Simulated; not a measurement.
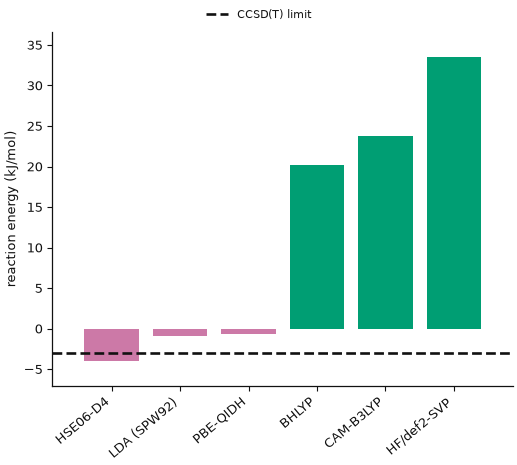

Electronic reaction energy of CH₅FGe ([CH3][GeH2][F]) + CH₄Se (C[SeH]) → C₂H₈GeSe ([CH3][GeH2][Se]C) + HF (F) (SMILES in brackets) at several levels (functionals in def2-TZVPP unless a basis is named), isolated molecules at PBE0-D4 triple-zeta geometries, minima by their frequencies, no zero-point or thermal terms. The line is frozen-core CCSD(T) at the basis limit (MP2 extrapolated from triple and quadruple zeta, plus CCSD(T) less MP2 in a smaller set). PBE-QIDH holds a correlation term that converges slowly with the basis, so part of the distance to the limit is basis error. No dispersion term is added to PBE-QIDH, BHLYP and CAM-B3LYP. The distance of HF/def2-SVP to the limit includes basis error. The limit lies 5.1 kJ/mol from CCSD(T)/def2-TZVPP, so the line itself is uncertain by a part of that.

> What do zero-point energy and temperature add?

Zero-point change 1.9 kJ/mol; at 298.15 K and 1 bar the CCSD(T) limit plus thermal terms gives an enthalpy of reaction of 2.9 and a free energy of 7.9 kJ/mol (harmonic PBE0-D4 modes, ideal gas).

> Which level comes closest to the line (CCSD(T) limit), and which misses most?

Closest HSE06-D4 (−4.0 kJ/mol), against −3.0 kJ/mol; farthest HF/def2-SVP (33.6 kJ/mol).

Note: no scalar relativity up to krypton; outer-core shells are correlated without core-valence functions, which makes the correlated values less sure; one conformer of each flexible molecule.
